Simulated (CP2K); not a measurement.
# MNDO run of CH6BN (SMILES CBN)

Aim: the energy change on altering one bond length of CH6BN at MNDO, from 2 runs. 

The calculation is run with CP2K 2026.2.

2 further runs of the same task are left out: 2 set aside as unsound or not needed.

### Step 1. Starting point

The species is CH6BN (9 atoms), meant as a singlet with charge 0. As SMILES, `CBN`. The shape is that of a PBE0-D4/def2-TZVP optimisation.

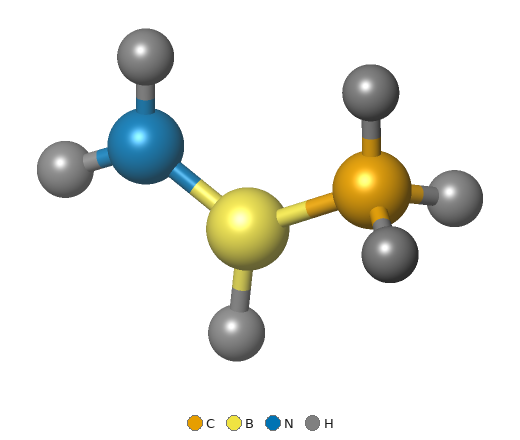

The structure, seen from a chosen angle (carbon amber, boron yellow, nitrogen blue, hydrogen grey).

### Step 2. Energy and gradient at MNDO

job.inp reads:

```
&GLOBAL
    PROJECT_NAME job
    RUN_TYPE ENERGY_FORCE
    PRINT_LEVEL MEDIUM
&END GLOBAL

&FORCE_EVAL
    METHOD QUICKSTEP
    &DFT
        CHARGE 0
        MULTIPLICITY 1
        &QS
            METHOD MNDO
            EPS_DEFAULT 1.0E-10
            &SE
                &COULOMB
                    CUTOFF [angstrom] 50
                    RC_RANGE [angstrom] 0
                &END COULOMB
                &EXCHANGE
                    CUTOFF [angstrom] 50
                    RC_RANGE [angstrom] 0
                &END EXCHANGE
            &END SE
        &END QS
        &POISSON
            PERIODIC NONE
            POISSON_SOLVER ANALYTIC
        &END POISSON
        &SCF
            SCF_GUESS ATOMIC
            EPS_SCF 1.0E-06
            MAX_SCF 80
            ADDED_MOS 8
            &DIAGONALIZATION
                ALGORITHM STANDARD
            &END DIAGONALIZATION
            &MIXING
                METHOD DIRECT_P_MIXING
                ALPHA 0.4
            &END MIXING
        &END SCF
        &PRINT
            &MOMENTS
                PERIODIC F
                REFERENCE COM
                MAX_MOMENT 1
            &END MOMENTS
            &MO ON
                ENERGIES T
                OCCUPATION_NUMBERS T
                NDIGITS 6
                &EACH
                    QS_SCF 0
                &END EACH
                ADD_LAST NUMERIC
            &END MO
            &HIRSHFELD OFF
            &END HIRSHFELD
        &END PRINT
    &END DFT
    &SUBSYS
        &CELL
            ABC [angstrom] 12.6 13.2 13.2
            PERIODIC NONE
        &END CELL
        &COORD
            C      5.641550     7.267100     5.825400
            B      6.766250     6.226500     6.159500
            N      6.899650     5.666600     7.426400
            H      5.014950     6.900200     5.005100
            H      6.082250     8.201600     5.461400
            H      4.986950     7.508300     6.668000
            H      7.555650     5.876600     5.322900
            H      7.613050     4.998400     7.660600
            H      6.290050     5.893000     8.194900
        &END COORD
    &END SUBSYS
    &PRINT
        &FORCES ON
        &END FORCES
    &END PRINT
&END FORCE_EVAL
```

Command:

```
OMP_NUM_THREADS=1 cp2k.psmp -i job.inp > job.out 2>&1
```

Output:

```text
CP2K| version string:                                       CP2K version 2026.2
 CP2K| Input file name                                                   job.inp

 GLOBAL| Basis set file name                                           BASIS_SET
 GLOBAL| Potential file name                                           POTENTIAL
 GLOBAL| Coordinate file name                                      __STD_INPUT__
 GLOBAL| Method name                                                        CP2K
 GLOBAL| Project name                                                        job
 GLOBAL| Run type                                                   ENERGY_FORCE
 GLOBAL| FFT library                                                       FFTW3
 GLOBAL| Diagonalization library                                       ScaLAPACK
 GLOBAL| Global print level                                               MEDIUM
 GLOBAL| Total number of message passing processes                             1
 GLOBAL| Number of threads for this process                                    1
 GLOBAL| CPU model name                                 Intel(R) Xeon(R) 6975P-C

 CELL| Volume [angstrom^3]:                                          2195.424000
 CELL| Vector a [angstrom]:      12.600     0.000     0.000   |a| =    12.600000
 CELL| Vector b [angstrom]:       0.000    13.200     0.000   |b| =    13.200000
 CELL| Vector c [angstrom]:       0.000     0.000    13.200   |c| =    13.200000
 CELL| Angle (b,c), alpha [degree]:                                    90.000000
 CELL| Angle (a,c), beta  [degree]:                                    90.000000
 CELL| Angle (a,b), gamma [degree]:                                    90.000000
 CELL| Numerically orthorhombic:                                             YES
 CELL| Periodicity                                                          NONE

 GENERATE|  Preliminary Number of Bonds generated:                             0
 GENERATE|  Achieved consistency in connectivity generation.

                                   2008 - 2015

 SEMIEMPIRICAL|                             Coulomb Integral cutoff/taper values
 SEMIEMPIRICAL| Cutoff [a.u.]                                             94.486
 SEMIEMPIRICAL| Taper  [a.u.]                                             94.486
 SEMIEMPIRICAL| Range  [a.u.]                                              0.000

 SEMIEMPIRICAL|                            Exchange Integral cutoff/taper values
 SEMIEMPIRICAL| Cutoff [a.u.]                                             94.486
 SEMIEMPIRICAL| Taper  [a.u.]                                             94.486
 SEMIEMPIRICAL| Range  [a.u.]                                              0.000

 ATOMIC KIND INFORMATION

  1. Atomic kind: C                                     Number of atoms:       1

     Orbital Basis Set                                             Carbon_STO-6G

       Number of orbital shell sets:                                           2
       Number of orbital shells:                                               2
       Number of primitive Cartesian functions:                               12
       Number of Cartesian basis functions:                                    4
       Number of spherical basis functions:                                    4
       Norm type:                                                              2

     AE Potential information for                                         Carbon
       Gaussian exponent of the core charge distribution:               3.373250
       Electronic configuration (s p d ...):                       2   2   0   0

  2. Atomic kind: B                                     Number of atoms:       1

     Orbital Basis Set                                              Boron_STO-6G

       Number of orbital shell sets:                                           2
       Number of orbital shells:                                               2
       Number of primitive Cartesian functions:                               12
       Number of Cartesian basis functions:                                    4
       Number of spherical basis functions:                                    4
       Norm type:                                                              2

     AE Potential information for                                          Boron
       Gaussian exponent of the core charge distribution:               2.974420
       Electronic configuration (s p d ...):                       2   1   0   0

  3. Atomic kind: N                                     Number of atoms:       1

     Orbital Basis Set                                           Nitrogen_STO-6G

       Number of orbital shell sets:                                           2
       Number of orbital shells:                                               2
       Number of primitive Cartesian functions:                               12
       Number of Cartesian basis functions:                                    4
       Number of spherical basis functions:                                    4
       Norm type:                                                              2

     AE Potential information for                                       Nitrogen
       Gaussian exponent of the core charge distribution:               3.555556
       Electronic configuration (s p d ...):                       2   3   0   0

  4. Atomic kind: H                                     Number of atoms:       6

     Orbital Basis Set                                           Hydrogen_STO-6G

       Number of orbital shell sets:                                           1
       Number of orbital shells:                                               1
       Number of primitive Cartesian functions:                                6
       Number of Cartesian basis functions:                                    1
       Number of spherical basis functions:                                    1
       Norm type:                                                              2

     AE Potential information for                                       Hydrogen
       Gaussian exponent of the core charge distribution:              12.500000
       Electronic configuration (s p d ...):                       1   0   0   0

 MOLECULE KIND INFORMATION

 All atoms are their own molecule, skipping detailed information

 TOTAL NUMBERS AND MAXIMUM NUMBERS

  Total number of            - Atomic kinds:                                   4
                             - Atoms:                                          9
                             - Shell sets:                                    12
                             - Shells:                                        12
                             - Primitive Cartesian functions:                 72
                             - Cartesian basis functions:                     18
                             - Spherical basis functions:                     18

  Maximum angular momentum of the orbital basis functions:                     1

 MODULE QUICKSTEP: ATOMIC COORDINATES IN ANGSTROM

   Atom Kind Element         X             Y             Z       Z(eff)     Mass
      1    1 C     6      5.641550      7.267100      5.825400   4.0000  12.0107
      2    2 B     5      6.766250      6.226500      6.159500   3.0000  10.8110
      3    3 N     7      6.899650      5.666600      7.426400   5.0000  14.0067
      4    4 H     1      5.014950      6.900200      5.005100   1.0000   1.0079
      5    4 H     1      6.082250      8.201600      5.461400   1.0000   1.0079
      6    4 H     1      4.986950      7.508300      6.668000   1.0000   1.0079
      7    4 H     1      7.555650      5.876600      5.322900   1.0000   1.0079
      8    4 H     1      7.613050      4.998400      7.660600   1.0000   1.0079
      9    4 H     1      6.290050      5.893000      8.194900   1.0000   1.0079

 SCF PARAMETERS         Density guess:                                    ATOMIC
                        --------------------------------------------------------
                        max_scf:                                              80
                        max_scf_history:                                       0
                        max_diis:                                              4
                        --------------------------------------------------------
                        eps_scf:                                        1.00E-06
                        eps_scf_history:                                0.00E+00
                        eps_diis:                                       1.00E-01
                        eps_eigval:                                     1.00E-05
                        --------------------------------------------------------
                        level_shift [a.u.]:                             0.000000
                        added MOs                                         8    0
                        --------------------------------------------------------
                        Mixing method:                           DIRECT_P_MIXING
                        --------------------------------------------------------
                        No outer SCF

 PW_GRID| Information for grid number                                          1
 PW_GRID| Cutoff [a.u.]                                                      1.0
 PW_GRID| spherical cutoff:                                                   NO
 PW_GRID|   Bounds   1             -6       5                Points:          12
 PW_GRID|   Bounds   2             -6       5                Points:          12
 PW_GRID|   Bounds   3             -6       5                Points:          12
 PW_GRID| Volume element (a.u.^3)   8.574         Volume (a.u.^3)     14815.4557
 PW_GRID| Grid span                                                    FULLSPACE

 POISSON| Solver                                                        ANALYTIC
 POISSON| Periodicity                                                       NONE

 Extrapolation method: initial_guess

 Number of electrons:                                                         18
 Number of occupied orbitals:                                                  9
 Number of molecular orbitals:                                                17

 Number of orbital functions:                                                 18
 Number of independent orbital functions:                                     18

 SCF WAVEFUNCTION OPTIMIZATION

  Step     Update method      Time    Convergence         Total energy    Change
  ------------------------------------------------------------------------------
     1 P_Mix/Diag. 0.40E+00    0.0     0.71987440       -12.1907578576 -1.22E+01
     2 P_Mix/Diag. 0.40E+00    0.0     0.43898808       -14.1425105568 -1.95E+00
     3 P_Mix/Diag. 0.40E+00    0.0     0.26567872       -15.5716591330 -1.43E+00
     4 P_Mix/Diag. 0.40E+00    0.0     0.16047192       -16.5242796717 -9.53E-01
     5 P_Mix/Diag. 0.40E+00    0.0     0.09685093       -17.1309991452 -6.07E-01
     6 DIIS/Diag.  0.61E-02    0.0     0.06045367       -17.5081118665 -3.77E-01
     7 DIIS/Diag.  0.91E-03    0.0     0.00570917       -18.0941227201 -5.86E-01
     8 DIIS/Diag.  0.10E-02    0.0     0.03208894       -18.0941253888 -2.67E-06
     9 DIIS/Diag.  0.88E-02    0.0     0.02956985       -18.0933503946  7.75E-04
    10 DIIS/Diag.  0.39E-03    0.0     0.00095414       -18.0941337817 -7.83E-04
    11 DIIS/Diag.  0.15E-04    0.0     0.00003957       -18.0941348684 -1.09E-06
    12 DIIS/Diag.  0.61E-05    0.0     0.00002176       -18.0941348723 -3.83E-09
    13 DIIS/Diag.  0.92E-06    0.0     0.00000251       -18.0941348728 -5.26E-10
    14 DIIS/Diag.  0.35E-06    0.0     0.00000136       -18.0941348728 -9.82E-12
    15 DIIS/Diag.  0.26E-07    0.0     0.00000010       -18.0941348728 -9.63E-13

  *** SCF run converged in    15 steps ***

  Core-core repulsion energy [eV]:                            891.90436412151666
  Core Hamiltonian energy [eV]:                              -750.76385725400007
  Two-electron integral energy [eV]:                        -1267.01391288793616
  Electronic energy [eV]:                                   -1384.27081369796815

  Total energy [eV]:                                         -492.36644957645149

  Atomic reference energy [eV]:                               490.57169433664444
  Heat of formation [kcal/mol]:                               -41.38804233328785

 MO| EIGENVALUES AND OCCUPATION NUMBERS
 MO|
 MO|  Index      Eigenvalue [a.u.]        Eigenvalue [eV]             Occupation
 MO|      1              -1.272947             -34.638657               2.000000
 MO|      2              -1.136373             -30.922285               2.000000
 MO|      3              -0.732873             -19.942501               2.000000
 MO|      4              -0.670168             -18.236207               2.000000
 MO|      5              -0.558558             -15.199139               2.000000
 MO|      6              -0.509531             -13.865032               2.000000
 MO|      7              -0.483431             -13.154832               2.000000
 MO|      8              -0.436778             -11.885326               2.000000
 MO|      9              -0.419196             -11.406899               2.000000
 MO|     10               0.085859               2.336336               0.000000
 MO|     11               0.096249               2.619075               0.000000
 MO|     12               0.149855               4.077760               0.000000
 MO|     13               0.172255               4.687290               0.000000
 MO|     14               0.179929               4.896105               0.000000
 MO|     15               0.191998               5.224539               0.000000
 MO|     16               0.221111               6.016739               0.000000
 MO|     17               0.277396               7.548316               0.000000
 MO| Sum:                                                              18.000000
 MO| E(Fermi):           -0.419196 a.u.        -11.406899 eV
 MO| Band gap:            0.505055 a.u.         13.743235 eV

 POPULATION ANALYSIS

  # Atom   Element   Kind        Atomic population                    Net charge
       1      C         1                 3.968706                      0.031294
       2      B         2                 3.029093                     -0.029093
       3      N         3                 5.273329                     -0.273329
       4      H         4                 1.000209                     -0.000209
       5      H         4                 1.000200                     -0.000200
       6      H         4                 1.020003                     -0.020003
       7      H         4                 1.031682                     -0.031682
       8      H         4                 0.836089                      0.163911
       9      H         4                 0.840690                      0.159310
 # Total charge                          18.000000                     -0.000000

 SE_DIPOLE| Dipole type                                             non-periodic
 SE_DIPOLE| Moment [a.u.]          -0.00411211       0.23065595      -0.63799702
 SE_DIPOLE| Moment [Debye]         -0.01045194       0.58626889      -1.62162651
 SE_DIPOLE| Derivative [a.u.]       0.00000000       0.00000000       0.00000000

 ENERGY| Total FORCE_EVAL ( QS ) energy [hartree]            -18.094134872814280

 FORCES| Atomic forces [hartree/bohr]
 FORCES|   Atom     x               y               z               |f|
 FORCES|      1  1.15591216E-02 -9.49212247E-03 -1.75682574E-04   1.49580930E-02
 FORCES|      2  6.66582084E-03 -5.85470570E-03  1.12287660E-03   8.94268406E-03
 FORCES|      3 -8.42179853E-04  2.21064750E-03 -4.28153782E-03   4.89160458E-03
 FORCES|      4 -7.12546413E-03 -7.88757031E-03 -7.84115082E-03   1.32086960E-02
 FORCES|      5  7.95207565E-03  1.04683244E-02 -1.38226497E-03   1.32186225E-02
 FORCES|      6 -7.29630177E-03  2.79833413E-03  9.16745148E-03   1.20461139E-02
 FORCES|      7 -1.13738429E-02  5.39765608E-03  1.10729678E-02   1.67663237E-02
 FORCES|      8 -7.80305436E-03  6.86153224E-03 -1.31089625E-03   1.04731433E-02
 FORCES|      9  8.26382494E-03 -4.50209588E-03 -6.37176345E-03   1.13648159E-02
 FORCES| Sum     4.02455846E-16  2.42861287E-17  1.38777878E-16
 FORCES| Total atomic force                                       4.26403358E-16

 MEMORY| Estimated peak process memory [MiB]                                 187

 -------------------------------------------------------------------------------
 ----                             MULTIGRID INFO                            ----
 -------------------------------------------------------------------------------
 total grid count     :          1806              cutoff [a.u.]            1.00

 -------------------------------------------------------------------------------
 -                                                                             -
 -                                T I M I N G                                  -
 -                                                                             -
 -------------------------------------------------------------------------------
 SUBROUTINE                       CALLS  ASD         SELF TIME        TOTAL TIME
                                MAXIMUM       AVERAGE  MAXIMUM  AVERAGE  MAXIMUM
 CP2K                                 1  1.0    0.003    0.003    0.025    0.025
 qs_forces                            1  2.0    0.000    0.000    0.019    0.019
 qs_energies                          1  3.0    0.000    0.000    0.018    0.018
 scf_env_do_scf                       1  4.0    0.000    0.000    0.016    0.016
 scf_env_do_scf_inner_loop           15  5.0    0.001    0.001    0.016    0.016
 qs_scf_new_mos                      15  6.0    0.000    0.000    0.012    0.012
 calculate_dm_sparse                 15  7.0    0.000    0.000    0.007    0.007
 cp_dbcsr_plus_fm_fm_t               15  8.0    0.000    0.000    0.007    0.007
 dbcsr_multiply_generic              15  9.0    0.000    0.000    0.005    0.005
 rebuild_ks_matrix                   16  6.8    0.000    0.000    0.003    0.003
 build_se_fock_matrix                16  7.8    0.000    0.000    0.003    0.003
 qs_ks_update_qs_env                 15  6.0    0.000    0.000    0.003    0.003
 make_m2s                            30 10.0    0.000    0.000    0.003    0.003
 qs_init_subsys                       1  2.0    0.000    0.000    0.003    0.003
 build_fock_matrix_coulomb           16  8.8    0.001    0.001    0.002    0.002
 -------------------------------------------------------------------------------

 -------------------------------------------------------------------------------
```

It took 0.89 s on 1 thread of Intel Xeon 6975P-C (Granite Rapids), shared host; peak memory 0.18 GiB.

[end of part 1 of 2]
